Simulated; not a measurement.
A series of calculations on SiH2OBrF

Part 1: Relaxation

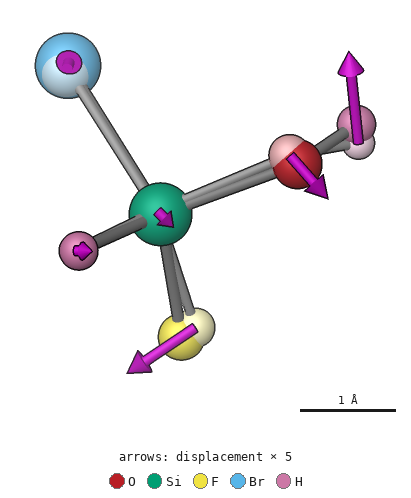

This is a relaxation of SiH2OBrF (coarse preliminary run). The starting structure is drawn faded, the final one solid; purple arrows show the displacements, 5 times their true length. The two geometries are superimposed by the best rigid fit.

The picture is a ball-and-stick view, seen at a tilt.

These are results of RKS PBE-D4/def2-SVP, not measurements. Settings: force threshold 0.03 eV/Å; at most 250 steps.

Question: What happened in the run?

Answer: An H atom moves most after the best rigid fit: 0.21 Å. By element the largest moves are H 0.21 Å, F 0.18 Å, O 0.13 Å, Br 0.08 Å, Si 0.05 Å. Some distances before and after: Br–Si 2.129 → 2.229 Å, H–O 1.020 → 0.974 Å, F–Si 1.604 → 1.630 Å, O–Si 1.632 → 1.654 Å. Among the angles between lasting bonds that change: O–Si–F 106.3° → 110.9°, Si–O–H 113.1° → 117.0°, F–Si–H 112.2° → 109.4°. Among other motions, groups turn about O–Si by about 20°. The optimiser took 8 steps.

Part 2: Relaxation

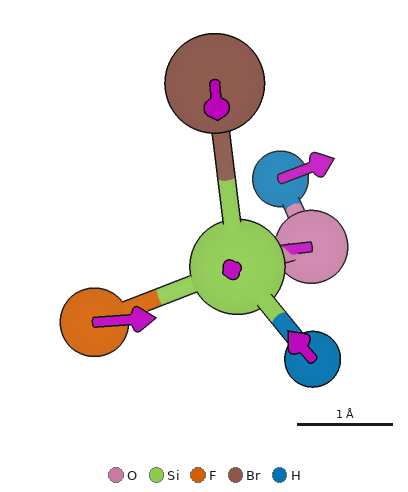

This is a relaxation of SiH₂OBrF. The starting structure is drawn; purple arrows show the displacements, magnified 20 times. The two geometries are superimposed by the best rigid fit.

The picture is a ball-and-stick view, seen from a free direction.

Theory: RKS PBE0-D4/def2-TZVP.

The input:
```yaml
crystal:
  periodic: [false, false, false]
  atoms:
    - {symbol: O, position_ang: [0.724114, 1.098166, -0.320561]}
    - {symbol: Si, position_ang: [0.088854, -0.337372, 0.200636]}
    - {symbol: F, position_ang: [0.228456, -1.486038, -0.948017]}
    - {symbol: Br, position_ang: [-2.089166, -0.155652, 0.639001]}
    - {symbol: H, position_ang: [0.240003, 1.566578, -1.023927]}
    - {symbol: H, position_ang: [0.849739, -0.749582, 1.406669]}
basis:
  gaussian: {orbitals: def2-TZVP}
hamiltonian: {xc: pbe0, dispersion: d4}
relax: {f_tol: 0.005, max_steps: 200}
```

Q: What did the optimiser do to the structure, and how much energy did it gain?

A: The atom that moves furthest after the best rigid fit is O1 (0.044 Å). By element the largest moves are O 0.044 Å, H 0.038 Å, F 0.038 Å, Br 0.034 Å, Si 0.014 Å. Among the contacts that change: Si2–F3 1.630 → 1.586 Å, O1–Si2 1.654 → 1.618 Å, Si2–Br4 2.229 → 2.205 Å, Si2–H6 1.484 → 1.466 Å. Among the angles between lasting bonds that change: Si2–O1–H5 117.0° → 119.8°. Over 6 geometry steps the energy falls by 0.068 eV. The largest force component goes from 1 to 0.0041 eV/Å. The run took about 40 core-seconds on a shared host.

Part 3: Scan

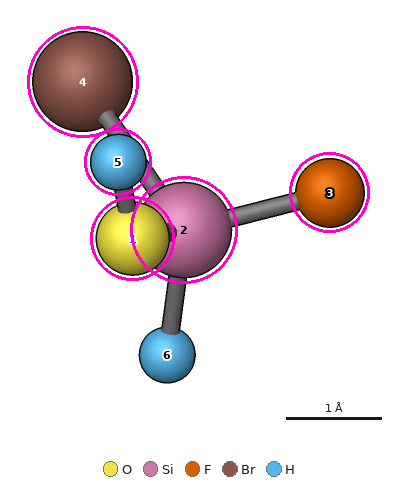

SiH2OBrF: the F3–Si2–Br4 angle and the H5–O1–Si2–F3 dihedral angle are varied on a grid, with the rest of the molecule carried along rigidly. The picture shows the minimum geometry. The ringed atoms are those of the scanned coordinate. The picture is a ball-and-stick view, seen almost along the central bond, with a slight tilt.

Computed with an electronic-structure code: CCSD(T), basis def2-TZVPP, on geometries moved rigidly from the minimum at PBE0-D4/def2-TZVP. Coupled cluster with a frozen core. Energies are counted from the PBE0-D4/def2-TZVP minimum geometry at the same level.

```xyz
6

O     0.7103    1.0609   -0.3398
Si    0.0938   -0.3387    0.1881
F     0.2290   -1.4738   -0.9119
Br   -2.0602   -0.1487    0.6219
H     0.2302    1.5780   -0.9889
H     0.8389   -0.7416    1.3845
```

> Predict the energy profile on a grid with rows 76.3, 91.3, 106.3, 121.3, 136.3 and columns −120.7, −60.7, −0.7, 59.3, 119.3, 179.3 (F3–Si2–Br4 angle (°); H5–O1–Si2–F3 dihedral angle (°)).

Rows: F3–Si2–Br4 angle (°); columns: H5–O1–Si2–F3 dihedral angle (°); values in eV.

```
       −120.7  −60.7   −0.7   59.3  119.3  179.3
 76.3   1.507  1.556  1.475  1.403  1.586  1.604
 91.3   0.394  0.413  0.376  0.285  0.394  0.453
106.3   0.101  0.097  0.077  0.005  0.036  0.097
121.3   0.311  0.301  0.269  0.242  0.203  0.224
136.3   0.950  0.957  0.887  0.922  0.820  0.764
```

In pairs of (F3–Si2–Br4 angle (°); H5–O1–Si2–F3 dihedral angle (°)): the lowest computed point lies at (106.3, 59.3) (0.005 eV), the highest at (76.3, 179.3) (1.604 eV).

As a map, interpolated between the computed points (dots):

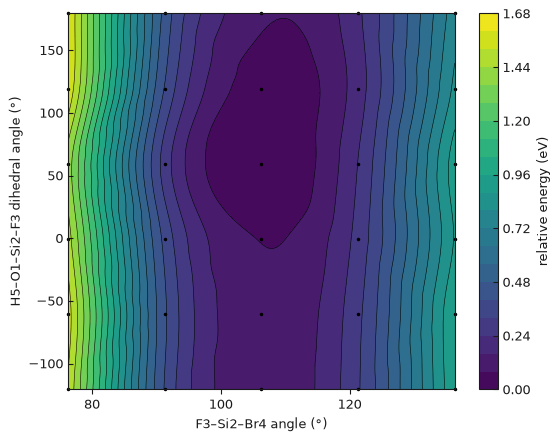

Part 4: Energy map

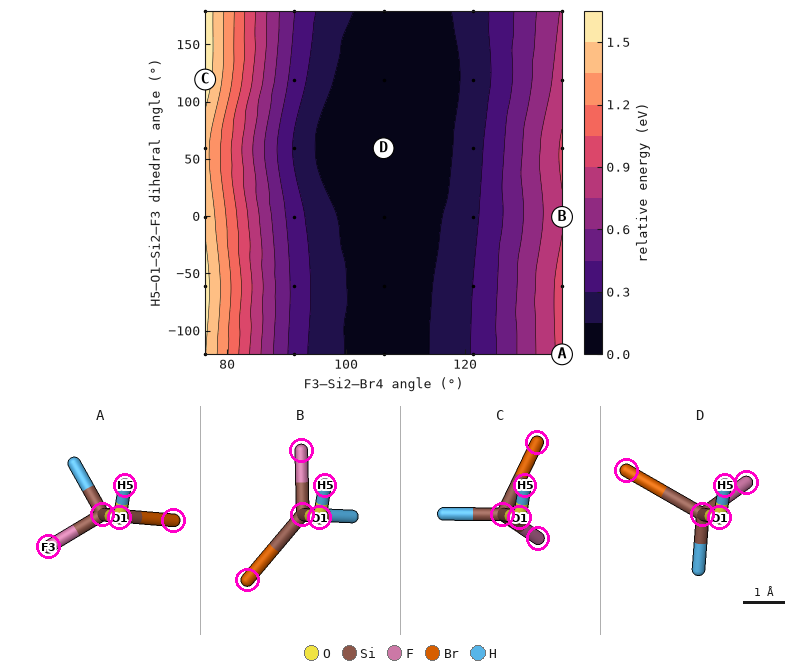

Energy scan for SiH2OBrF, in which the F–Si–Br angle and one H–O–Si–F dihedral angle are varied on a grid, with the rest of the molecule carried along rigidly. The map is interpolated between the computed points (dots). The lettered frames are marked on it. Style: stick. Shown almost along the central bond, with a slight tilt. The ringed atoms are those of the scanned coordinates.

Single-point energies from the program with CCSD(T) in the def2-TZVPP basis, on geometries moved rigidly from the minimum at PBE0-D4/def2-TZVP. Coupled cluster with a frozen core. Energies are counted from the PBE0-D4/def2-TZVP minimum geometry at the same level.

**What does the map show?**

In pairs of (F3–Si2–Br4 angle (°); H5–O1–Si2–F3 dihedral angle (°)): the lowest computed point lies at (106.3, 59.3) (0.005 eV), the highest at (76.3, 179.3) (1.604 eV). The frames lie at A (136.3, −120.7): 0.950 eV, B (136.3, −0.7): 0.887 eV, C (76.3, 119.3): 1.586 eV, D (106.3, 59.3): 0.005 eV.
